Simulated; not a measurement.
**CHCl2FGe: density, localisation and related maps**

```xyz
6

C    -0.3255   -1.2519   -0.2935
Cl   -0.9068   -2.9693    0.0002
Cl   -1.5650   -0.2180   -0.9580
F    -1.4318   -0.4713    2.1651
Ge    0.1060   -1.1750    1.7018
H     0.5008   -1.3403   -1.0099
```

Geometry: PBE0-D3(BJ)/def2-SVP.

Level of theory: isolated molecule in a Gaussian basis; Kohn-Sham density functional theory, functional PBE0.

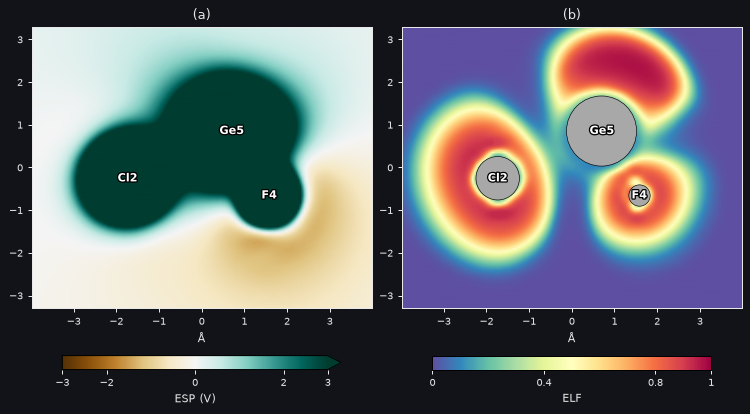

Figure 1. (a) electrostatic potential; (b) electron localisation function on the plane of atoms Cl2, Ge5 and F4. Grey discs cover the atomic cores in the ELF map.

Read the bonding off the picture.

- The section cuts through Cl, F and Ge sites.
- Ge–F (1.75 Å): the ELF peaks at about 0.80 in the valence shell of F, 0.6 Å from its nucleus, and is about 0.25 at the midpoint.
- Ge–Cl (2.67 Å): the ELF peaks at about 0.75 in the valence shell of Cl, 0.8 Å from its nucleus, and is about 0.25 at the midpoint.
- The ELF also peaks beside F4 and Cl2, away from the bonds: lone-pair regions.
- In this plane, outside the dense part of the molecule, the potential is most negative (−1.4 V) near F4.

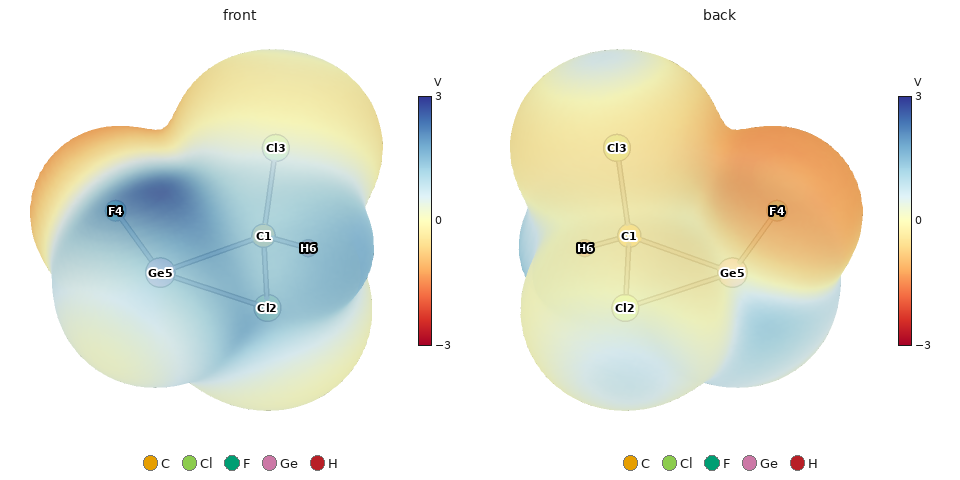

Figure 2. The molecular electrostatic potential painted on the density surface at 0.002 e/bohr³, seen from the front and from behind; red is negative and blue positive.

Which sites attract a positive test charge, and which a negative one?

A positive charge is drawn to the negative regions and a negative charge to the positive ones. The most negative region (about −1.3 V, or −30 kcal/mol for a unit charge) lies over F4, the most positive (about +2.4 V, or +55 kcal/mol for a unit charge) over Ge5. Cl3 shows a σ-hole: about +0.6 V, or +14 kcal/mol for a unit charge at the tip opposite its bond, against about −0.5 V, or −12 kcal/mol for a unit charge on its flanks.

What dipole moment does the calculation give?

Its dipole moment is 2.74 D.

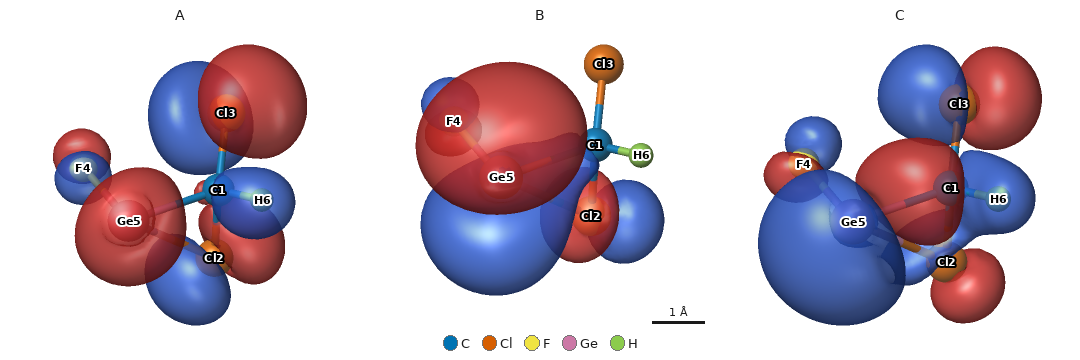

Figure 3. Three frontier orbitals at ±0.08 Å⁻³ᐟ² (blue and red are the two phases), in no order.

Which picture is the HOMO−1, the HOMO and the LUMO?

A is the HOMO−1 (−9.02 eV). By Hirshfeld shares it lies mainly on Cl3 (about 55 %), Cl2 (about 20 %) and Ge5 (about 10 %); largely a combination of lone pairs on Cl3 and Cl2. C is the HOMO (−7.37 eV). By Hirshfeld shares it lies mainly on Ge5 (about 40 %), C1 (about 20 %), Cl3 (about 20 %) and Cl2 (about 5 %). B is the LUMO (−2.31 eV). By Hirshfeld shares it lies mainly on Ge5 (about 75 %) and Cl2 (about 15 %).

What is the HOMO–LUMO gap?

5.06 eV between the orbital energies.

The run behind this (6 atoms in its input) took 11 s of wall time on one thread of Intel Xeon 6975P-C (Granite Rapids). The command was `dft run input.yaml --threads 1 --pin off --max-ram 2610MiB --events-out events.jsonl --progress --plain --runs-dir runs`. The host was shared, and the program was a development build.
